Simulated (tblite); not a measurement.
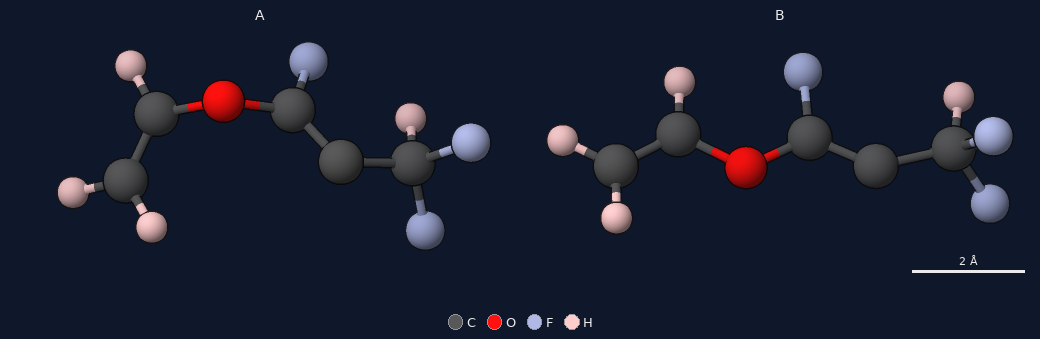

Two geometries of C$_{5}$H$_{4}$F$_{3}$O (multiplicity 2), drawn at one scale. One is the start of a relaxation, the other its converged end. Style: ball-and-stick. Shown face on.

Computed with GFN2-xTB geometry optimisation, gas phase (tblite). 

**Which one is relaxed?**

Structure B is the relaxed one. Over 112 geometry steps the energy falls by 17.8 kcal/mol. The atom that moves furthest after the best rigid fit is the O atom (1.31 Å). Largest moves by element: O 1.31 Å, H 1.23 Å, F 0.93 Å, C 0.65 Å. Some distances before and after: C–O 1.395 → 1.317 Å, C–C 1.488 → 1.450 Å, C–F 1.388 → 1.356 Å, C–H 1.096 → 1.073 Å. Bond angles that change, for instance: C–C–C 115.9° → 139.2°, F–C–F 112.2° → 105.9°, C–C–F 110.0° → 113.1°. Among other motions, groups turn about C–O by about 90°, C–O by about 65°.

Timing: the GFN2-xTB geometry optimisation behind this (13 atoms in its input) took 0.42 s of wall time on one thread of AMD EPYC 9R45, with a peak memory of 0.18 GiB. The host was shared with other jobs.
